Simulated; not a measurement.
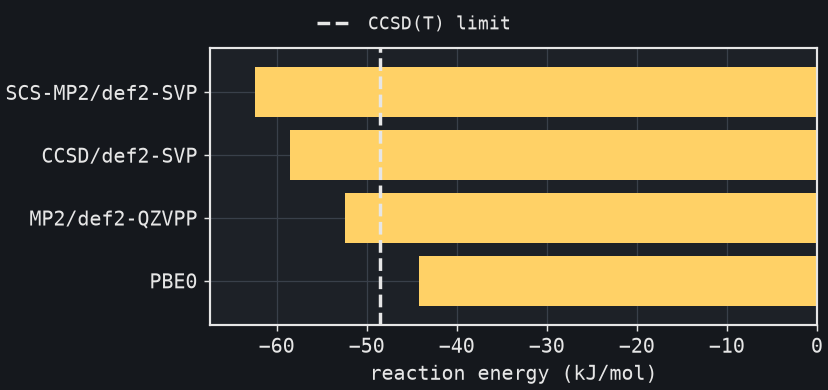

Electronic reaction energy of GeSiH₃Cl₃ (Cl[Si](Cl)(Cl)[GeH3]) + NH₃ (N) → SiNH₂Cl₃ (N[Si](Cl)(Cl)Cl) + GeH₄ ([GeH4]) (SMILES in brackets) at several levels (functionals in def2-TZVPP unless a basis is named), isolated molecules at PBE0-D4 triple-zeta geometries, minima by their frequencies, no zero-point or thermal terms. The line is frozen-core CCSD(T) at the basis limit (MP2 extrapolated from triple and quadruple zeta, plus CCSD(T) less MP2 in a smaller set). The distance of SCS-MP2/def2-SVP, CCSD/def2-SVP and MP2/def2-QZVPP to the limit includes basis error.

**Which level comes closest to the line (CCSD(T) limit), and which misses most?**

Closest MP2/def2-QZVPP (−52.4 kJ/mol), against −48.5 kJ/mol; farthest SCS-MP2/def2-SVP (−62.4 kJ/mol).

**What range do the values span, the line included?**

From −62.4 kJ/mol (SCS-MP2/def2-SVP) to −44.2 kJ/mol (PBE0).

Known limits of this run: no scalar relativity up to krypton; outer-core shells are correlated without core-valence functions, which makes the correlated values less sure.
